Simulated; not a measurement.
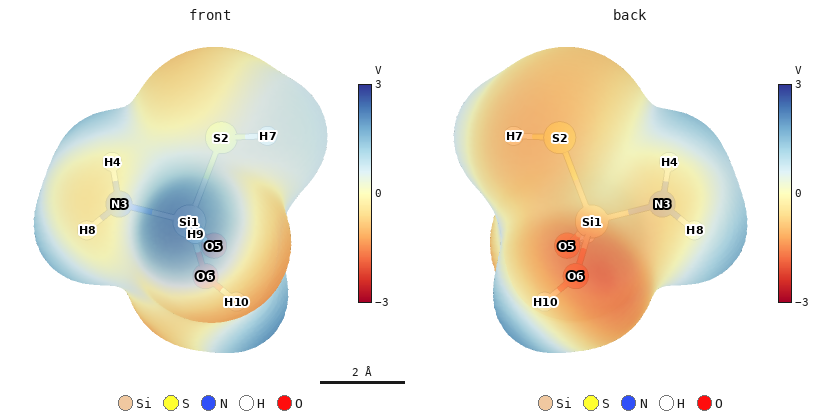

Figure. H5NO2SSi. The electrostatic potential painted on the density surface at 0.001 e/bohr³, seen from the front and from behind; the colour scale runs from red (negative) to blue (positive).

Not at a stationary point (largest force 1.3 eV/Å).

Computed with an electronic-structure code, RKS BLYP/6-31G.

| atom | x (Å) | y (Å) | z (Å) |
| --- | --- | --- | --- |
| Si | -0.0217 | -0.0770 | 0.2029 |
| S | 2.0368 | -0.1836 | -0.5341 |
| N | -0.7468 | -0.7151 | -1.2457 |
| H | -0.1022 | -0.7671 | -2.0356 |
| O | -0.4161 | 1.5244 | 0.7634 |
| O | -0.4814 | -1.0746 | 1.5389 |
| H | 2.5765 | 0.9478 | 0.0791 |
| H | -1.6473 | -1.1770 | -1.3310 |
| H | -0.6947 | 2.2124 | 0.1169 |
| H | -0.5032 | -0.6902 | 2.4453 |

**Which sites attract a positive test charge, and which a negative one?**

A positive charge is drawn to the negative regions and a negative charge to the positive ones. The most negative region (about −1.8 V) lies over O6, the most positive (about +2.1 V) over H9. O6 is a likely acceptor of a hydrogen bond.

Timing: the BLYP/6-31G relaxation behind this (10 atoms in its input) needed 73 s of wall time on one thread of AMD EPYC 7R43 (Zen 3), with a peak memory of 0.17 GiB. The host was shared, so the time is rough. The program was a development build.
